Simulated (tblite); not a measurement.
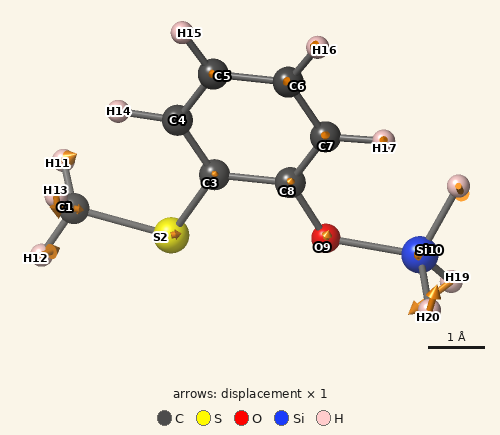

A relaxation of C7H10OSSi. The starting structure is drawn; orange arrows show the displacements, at their true length. The two geometries are superimposed by the best rigid fit.

The picture is a ball-and-stick view, seen from a free direction.

All numbers below come from GFN2-xTB geometry optimisation, gas phase in tblite 0.8.0. 

### Which element moves most?

Hydrogen: up to 1.00 Å, against 0.19 Å for carbon.

### What did the optimiser do to the structure, and how much energy did it gain?

The largest move after the best rigid fit is that of an H atom, 1.00 Å. By element the largest moves are H 1.00 Å, C 0.19 Å, S 0.19 Å, O 0.18 Å, Si 0.16 Å. Among the contacts that change: O–Si 1.740 → 1.626 Å, C–O 1.393 → 1.345 Å, C–H 1.120 → 1.086 Å, C–H 1.062 → 1.079 Å. Bond angles that change, for instance: C–O–Si 121.9° → 134.1°, O–Si–H 110.6° → 99.2°, H–Si–H 106.7° → 113.6°. Among other motions, torsion angles change about O–Si by about 30°. The energy falls by 50.5 kJ/mol in 134 geometry steps.

Timing: the GFN2-xTB geometry optimisation behind this (20 atoms in its input) took 1.1 s of wall time on one thread of Intel Xeon 6975P-C, with a peak memory of 0.18 GiB. The host was shared with other jobs.
